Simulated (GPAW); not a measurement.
# BN in line between two W chains: one junction, four ways to compute it

The conductance of BN in line between two W chains at zero bias, for electrons of each energy, on one geometry (GPAW), by PBE and DZP basis; PBE and SZP basis; PBE and SZ basis; RPBE and DZP basis. SZ, SZP and DZP are atomic-orbital bases of growing size. The atoms stand where they were built, without relaxation. Spin–orbit coupling is left out. Both spins are treated alike.

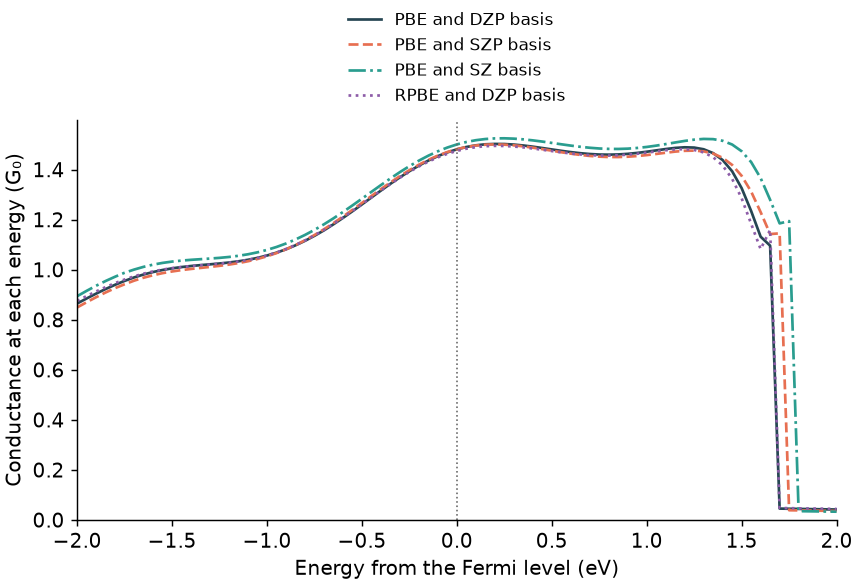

```
               run  conductance at the Fermi level (G₀ = 2e²/h)
 PBE and DZP basis                                         1.48
 PBE and SZP basis                                         1.48
  PBE and SZ basis                                         1.50
RPBE and DZP basis                                         1.47
```

At the Fermi level the conductances lie within 2 % of each other. The largest difference from the first one anywhere in the window is 1.1 G₀.

Wall times in the study that this comes from, which may hold more runs than are used here (GPAW, transmission, BW14N, 16 atoms, k-mesh 1×1×3, transverse mesh 1×1), all on 1 thread of Arm Neoverse V2, shared host:

| level | basis | wall time |
| --- | --- | --- |
| PBE, LCAO | dzp | 4.9 min |
| PBE, LCAO | szp(dzp) | 2.8 min |
| PBE, LCAO | sz(dzp) | 2 min |
| RPBE, LCAO | dzp | 4.7 min |
